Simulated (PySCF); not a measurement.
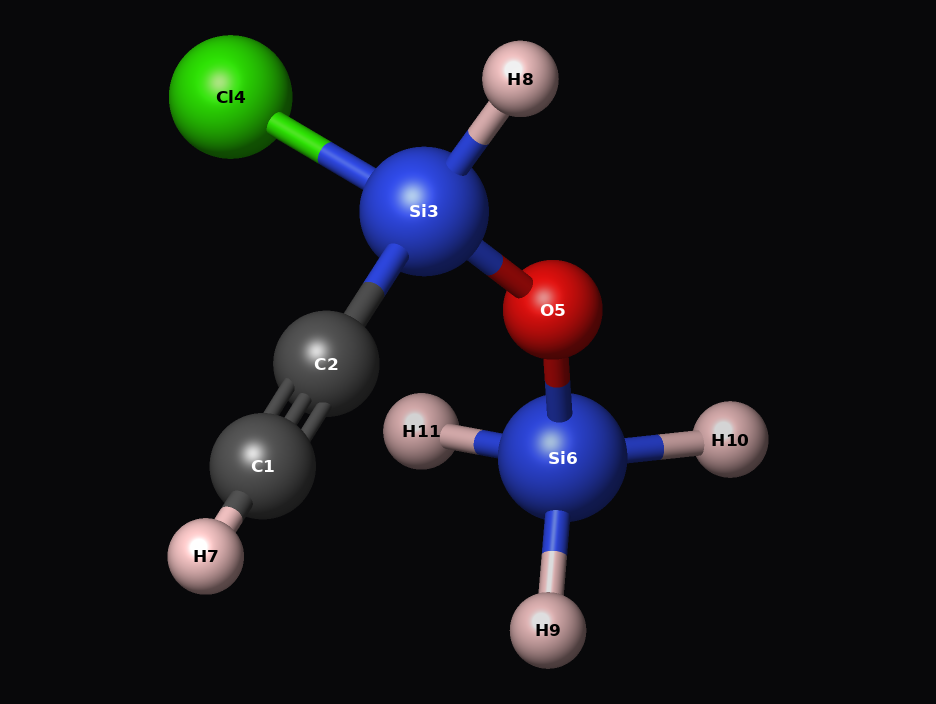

The computed structure is the end point of a PBE0-D3(BJ)/def2-SVP optimisation. No frequency run is at hand to confirm it as a minimum. Method: delta-SCF UKS PBE0, pcX-2 on the ionised atom, pcseg-1 elsewhere, spin-free X2C (PySCF 2.14.0).

Give the core-electron binding energies (to vacuum; p and d levels without spin–orbit splitting) of C1 1s, C2 1s, Si3 1s, Si3 2p, Cl4 1s, Cl4 2p, O5 1s, Si6 1s, Si6 2p.

```json
{"atom": "C1", "level": "1s", "binding energy (eV)": "290.7"}
{"atom": "C2", "level": "1s", "binding energy (eV)": "290.3"}
{"atom": "Si3", "level": "1s", "binding energy (eV)": "1846.5"}
{"atom": "Si3", "level": "2p", "binding energy (eV)": "108.4"}
{"atom": "Cl4", "level": "1s", "binding energy (eV)": "2825.5"}
{"atom": "Cl4", "level": "2p", "binding energy (eV)": "205.9"}
{"atom": "O5", "level": "1s", "binding energy (eV)": "537.5"}
{"atom": "Si6", "level": "1s", "binding energy (eV)": "1845.5"}
{"atom": "Si6", "level": "2p", "binding energy (eV)": "107.7"}
```

Timing: the PySCF run behind this (11 atoms in its input) needed 2.4 min of wall time on one thread of Arm Neoverse N1, with a peak memory of 0.67 GiB. The host was shared, so the time is rough.
